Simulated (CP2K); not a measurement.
**C2H3AlF2 (SMILES C=[CH][Al]([F])[F]) at PBE0/TZV2P-MOLOPT-PBE0-GTH (core potential)**

What is the energy change on altering one bond length of C2H3AlF2 at PBE0/TZV2P-MOLOPT-PBE0-GTH (core potential)? 

The calculation is run with CP2K 2026.2.

### Step 1. The structure to begin with

C2H3AlF2: 8 atoms, total charge 0, spin state singlet. As SMILES, `C=[CH][Al]([F])[F]`. The coordinates come from a PBE0-D4/def2-TZVP relaxation.

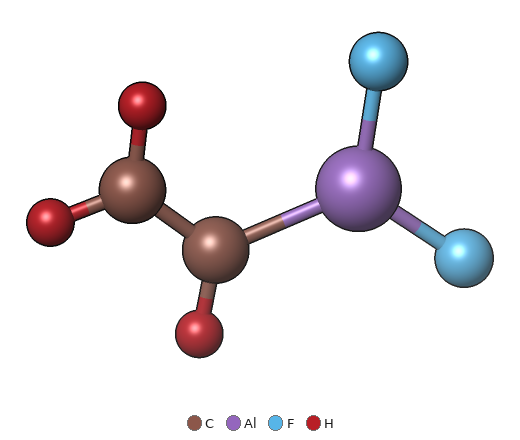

Viewed from a chosen angle; carbon brown, aluminium purple, fluorine blue, hydrogen red.

### Step 2. A single-point energy at PBE0/TZV2P-MOLOPT-PBE0-GTH (core potential)

The input, job.inp:

```
&FORCE_EVAL
   METHOD Quickstep
   &DFT
      BASIS_SET_FILE_NAME BASIS_MOLOPT_UZH
      BASIS_SET_FILE_NAME BASIS_ADMM_UZH
      POTENTIAL_FILE_NAME POTENTIAL_UZH
      CHARGE 0
      MULTIPLICITY 1
      ! Quickstep
      &QS
         METHOD GPW
         EPS_DEFAULT 1.0E-10
      &END QS
      &MGRID
         CUTOFF 400
         REL_CUTOFF 50
         NGRIDS 4
      &END MGRID
      &POISSON
         PERIODIC NONE
         POISSON_SOLVER MULTIPOLE
      &END POISSON
      ! SCF settings
      &SCF
         SCF_GUESS ATOMIC
         EPS_SCF 1.0E-06
         MAX_SCF 150
         ADDED_MOS 3
         &DIAGONALIZATION
            ALGORITHM STANDARD
         &END DIAGONALIZATION
         &MIXING
            METHOD DIRECT_P_MIXING
            ALPHA 0.4
         &END MIXING
      &END SCF
      ! exchange and correlation
      &XC
         &XC_FUNCTIONAL
            &PBE
               SCALE_X 0.75
               SCALE_C 1.0
            &END PBE
         &END XC_FUNCTIONAL
         ! exact exchange
         &HF
            FRACTION 0.25
            &SCREENING
               EPS_SCHWARZ 1.0E-09
               SCREEN_ON_INITIAL_P F
            &END SCREENING
            &INTERACTION_POTENTIAL
               POTENTIAL_TYPE COULOMB
            &END INTERACTION_POTENTIAL
            &MEMORY
               MAX_MEMORY 1050
            &END MEMORY
         &END HF
      &END XC
      &AUXILIARY_DENSITY_MATRIX_METHOD
         ADMM_TYPE ADMMS
         EXCH_CORRECTION_FUNC PBEX
      &END AUXILIARY_DENSITY_MATRIX_METHOD
      ! extra output
      &PRINT
         &MOMENTS
            PERIODIC F
            REFERENCE COM
            MAX_MOMENT 1
         &END MOMENTS
         &MO ON
            ENERGIES T
            OCCUPATION_NUMBERS T
            NDIGITS 6
            &EACH
               QS_SCF 0
            &END EACH
            ADD_LAST NUMERIC
         &END MO
         &HIRSHFELD OFF
         &END HIRSHFELD
      &END PRINT
   &END DFT
   ! atoms, cell and kinds
   &SUBSYS
      ! vacuum box
      &CELL
         ABC [angstrom] 9.1 10.2 12
         PERIODIC NONE
      &END CELL
      &COORD
         C      0.445300     0.001300     1.323800
         C     -0.228200    -0.569400     0.322600
         Al    -0.280600     0.251400    -1.407900
         F     -1.090500    -0.401900    -2.677800
         F      0.509600     1.669800    -1.660300
         H      0.981300     0.938700     1.198400
         H      0.494600    -0.438800     2.317600
         H     -0.739400    -1.508200     0.528100
      &END COORD
      &TOPOLOGY
         &CENTER_COORDINATES
         &END CENTER_COORDINATES
      &END TOPOLOGY
      &KIND C
         BASIS_SET ORB TZV2P-MOLOPT-PBE0-GTH-q4
         BASIS_SET AUX_FIT admm-tzp-q4
         POTENTIAL GTH-PBE0-q4
      &END KIND
      &KIND Al
         BASIS_SET ORB TZV2P-MOLOPT-PBE0-GTH-q3
         BASIS_SET AUX_FIT admm-tzp-q3
         POTENTIAL GTH-PBE0-q3
      &END KIND
      &KIND F
         BASIS_SET ORB TZV2P-MOLOPT-PBE0-GTH-q7
         BASIS_SET AUX_FIT admm-tzp-q7
         POTENTIAL GTH-PBE0-q7
      &END KIND
      &KIND H
         BASIS_SET ORB TZV2P-MOLOPT-PBE0-GTH-q1
         BASIS_SET AUX_FIT admm-tzp-q1
         POTENTIAL GTH-PBE0-q1
      &END KIND
   &END SUBSYS
&END FORCE_EVAL

&GLOBAL
   PROJECT job
   RUN_TYPE ENERGY
   PRINT_LEVEL MEDIUM
&END GLOBAL
```

The run is started by

```console
$ OMP_NUM_THREADS=1 cp2k.psmp -i job.inp -o job.out
```

Log:

```text
CP2K| version string:                                       CP2K version 2026.2
[...]
 GLOBAL| Method name                                                        CP2K
[...]
 GLOBAL| Run type                                                         ENERGY
[...]
 DFT| Spin restricted Kohn-Sham (RKS) calculation                            RKS
 DFT| Multiplicity                                                             1
[...]
 DFT| Charge                                                                   0
[...]
 FUNCTIONAL| PBE:
 QS| Method:                                                                 GPW
[...]
 QS| Density cutoff [a.u.]:                                                200.0
[...]
 QS| Relative density cutoff [a.u.]:                                        25.0
[...]
                             - Atoms:                                          8
[...]
                             - Spherical basis functions:                    187
[...]
 Number of electrons:                                                         28
[...]
     1 P_Mix/Diag. 0.40E+00    9.5     1.78204419       -61.5881612478 -6.16E+01
[...]
    16 DIIS/Diag.  0.66E-06    5.4     0.00000027       -63.7319432742 -5.28E-12
  *** SCF run converged in    16 steps ***
[...]
  Overlap energy of the core charge distribution:               0.00000213576435
  Self energy of the core charge distribution:               -167.45011631874343
  Core Hamiltonian energy:                                     47.36773069533527
  Hartree energy:                                              71.01484237033605
  Exchange-correlation energy:                                -11.27169600303848
  Hartree-Fock Exchange energy:                                -3.39270615385195
  Total energy:                                               -63.73194327419817
[...]
                     Mulliken Population Analysis
 #  Atom  Element  Kind  Atomic population                           Net charge
       1     C        1          4.048514                             -0.048514
       2     C        1          4.277234                             -0.277234
       3     Al       2          1.909785                              1.090215
       4     F        3          7.487527                             -0.487527
       5     F        3          7.490109                             -0.490109
       6     H        4          0.922788                              0.077212
       7     H        4          0.937020                              0.062980
       8     H        4          0.927023                              0.072977
 # Total charge                             28.000000                  0.000000
[...]
  Dipole moment [Debye]
    X=  0.2077914E+00 Y= -0.8740025E+00 Z=  0.2302699E+01  Total=      2.4717367
 ENERGY| Total FORCE_EVAL ( QS ) energy [hartree]            -63.731943274198173
[...]
```

It took 1.7 min on 1 thread of Intel Xeon at 2.70GHz, shared host; peak memory 1.2 GiB.

### Step 3. The distorted shape at the same level

The input, job.inp:

```
&GLOBAL
  PROJECT job
  RUN_TYPE ENERGY
  PRINT_LEVEL MEDIUM
&END GLOBAL

&FORCE_EVAL
  METHOD Quickstep
  &DFT
    BASIS_SET_FILE_NAME BASIS_MOLOPT_UZH
    BASIS_SET_FILE_NAME BASIS_ADMM_UZH
    POTENTIAL_FILE_NAME POTENTIAL_UZH
    &QS
      METHOD GPW
      EPS_DEFAULT 1.0E-10
    &END QS
    &MGRID
      CUTOFF 400
      REL_CUTOFF 50
      NGRIDS 4
    &END MGRID
    &POISSON
      PERIODIC NONE
      POISSON_SOLVER MULTIPOLE
    &END POISSON
    &SCF
      SCF_GUESS ATOMIC
      EPS_SCF 1.0E-06
      MAX_SCF 150
      ADDED_MOS 3
      &DIAGONALIZATION
        ALGORITHM STANDARD
      &END DIAGONALIZATION
      &MIXING
        METHOD DIRECT_P_MIXING
        ALPHA 0.4
      &END MIXING
    &END SCF
    &XC
      &XC_FUNCTIONAL
        &PBE
          SCALE_X 0.75
          SCALE_C 1.0
        &END PBE
      &END XC_FUNCTIONAL
      &HF
        FRACTION 0.25
        &SCREENING
          EPS_SCHWARZ 1.0E-09
        &END SCREENING
        &MEMORY
          MAX_MEMORY 1050
        &END MEMORY
      &END HF
    &END XC
    &AUXILIARY_DENSITY_MATRIX_METHOD
      ADMM_TYPE ADMMS
      EXCH_CORRECTION_FUNC PBEX
    &END AUXILIARY_DENSITY_MATRIX_METHOD
    &PRINT
      &MOMENTS
        PERIODIC F
        REFERENCE COM
        MAX_MOMENT 1
      &END MOMENTS
      &MO ON
        ENERGIES T
        OCCUPATION_NUMBERS T
        NDIGITS 6
        &EACH
          QS_SCF 0
        &END EACH
        ADD_LAST NUMERIC
      &END MO
      &HIRSHFELD OFF
      &END HIRSHFELD
    &END PRINT
  &END DFT
  &SUBSYS
    &CELL
      ABC 9.3 10.2 12
      PERIODIC NONE
    &END CELL
    &COORD
      C      0.177309    -0.467385     1.386498
      C     -0.496191    -1.038085     0.385298
      Al    -0.548591    -0.217285    -1.345202
      F     -1.358491    -0.870585    -2.615102
      F      0.241609     1.201115    -1.597602
      H      0.981300     0.938700     1.198400
      H      0.226609    -0.907485     2.380298
      H     -1.007391    -1.976885     0.590798
    &END COORD
    &TOPOLOGY
      &CENTER_COORDINATES
      &END CENTER_COORDINATES
    &END TOPOLOGY
    &KIND C
      BASIS_SET ORB TZV2P-MOLOPT-PBE0-GTH-q4
      BASIS_SET AUX_FIT admm-tzp-q4
      POTENTIAL GTH-PBE0-q4
    &END KIND
    &KIND Al
      BASIS_SET ORB TZV2P-MOLOPT-PBE0-GTH-q3
      BASIS_SET AUX_FIT admm-tzp-q3
      POTENTIAL GTH-PBE0-q3
    &END KIND
    &KIND F
      BASIS_SET ORB TZV2P-MOLOPT-PBE0-GTH-q7
      BASIS_SET AUX_FIT admm-tzp-q7
      POTENTIAL GTH-PBE0-q7
    &END KIND
    &KIND H
      BASIS_SET ORB TZV2P-MOLOPT-PBE0-GTH-q1
      BASIS_SET AUX_FIT admm-tzp-q1
      POTENTIAL GTH-PBE0-q1
    &END KIND
  &END SUBSYS
&END FORCE_EVAL
```

The run is started by

```console
$ OMP_NUM_THREADS=1 cp2k.psmp -i job.inp > job.out 2>&1
```

Log:

```text
CP2K| version string:                                       CP2K version 2026.2
[...]
 GLOBAL| Method name                                                        CP2K
[...]
 GLOBAL| Run type                                                         ENERGY
[...]
 DFT| Spin restricted Kohn-Sham (RKS) calculation                            RKS
 DFT| Multiplicity                                                             1
[...]
 DFT| Charge                                                                   0
[...]
 FUNCTIONAL| PBE:
 QS| Method:                                                                 GPW
[...]
 QS| Density cutoff [a.u.]:                                                200.0
[...]
 QS| Relative density cutoff [a.u.]:                                        25.0
[...]
                             - Atoms:                                          8
[...]
                             - Spherical basis functions:                    187
[...]
 Number of electrons:                                                         28
[...]
     1 P_Mix/Diag. 0.40E+00    9.3     2.12642024       -61.4885291223 -6.15E+01
[...]
    17 DIIS/Diag.  0.21E-06    5.0     0.00000030       -63.6534532256 -6.32E-13
  *** SCF run converged in    17 steps ***
[...]
  Overlap energy of the core charge distribution:               0.00000175344479
  Self energy of the core charge distribution:               -167.45011631874343
  Core Hamiltonian energy:                                     47.02705063374550
  Hartree energy:                                              71.29395252425351
  Exchange-correlation energy:                                -11.17081422957633
  Hartree-Fock Exchange energy:                                -3.35352758875418
  Total energy:                                               -63.65345322563013
[...]
                     Mulliken Population Analysis
 #  Atom  Element  Kind  Atomic population                           Net charge
       1     C        1          4.127655                             -0.127655
       2     C        1          4.251764                             -0.251764
       3     Al       2          1.909288                              1.090712
       4     F        3          7.486938                             -0.486938
       5     F        3          7.488888                             -0.488888
       6     H        4          0.895194                              0.104806
       7     H        4          0.918264                              0.081736
       8     H        4          0.922009                              0.077991
 # Total charge                             28.000000                 -0.000000
[...]
  Dipole moment [Debye]
    X= -0.1397015E-01 Y= -0.1160933E+01 Z=  0.2176127E+01  Total=      2.4664730
 ENERGY| Total FORCE_EVAL ( QS ) energy [hartree]            -63.653453225630130
[...]
```

It took 1.7 min on 1 thread of Intel Xeon at 2.70GHz, shared host; peak memory 1.2 GiB.

### Step 4. Outcome

Level: PBE0/TZV2P-MOLOPT-PBE0-GTH (core potential).

| quantity | value |
| --- | --- |
| first shape: total energy | -63.73194 Eh |
| first shape: dipole moment | 2.47 D |
| first shape: HOMO energy | -8.59 eV |
| first shape: LUMO energy | -1.34 eV |
| first shape: HOMO–LUMO gap | 7.25 eV |
| distorted shape: total energy | -63.65345 Eh |
| distorted shape: dipole moment | 2.47 D |
| distorted shape: HOMO energy | -8.67 eV |
| distorted shape: LUMO energy | -1.38 eV |
| distorted shape: HOMO–LUMO gap | 7.29 eV |
| energy change with the C1–H6 bond stretched from 1.087 to 1.631 Å | 2.136 eV |

In words: With the C1–H6 bond stretched from 1.087 to 1.631 Å the energy rises by 2.14 eV (49 kcal/mol).
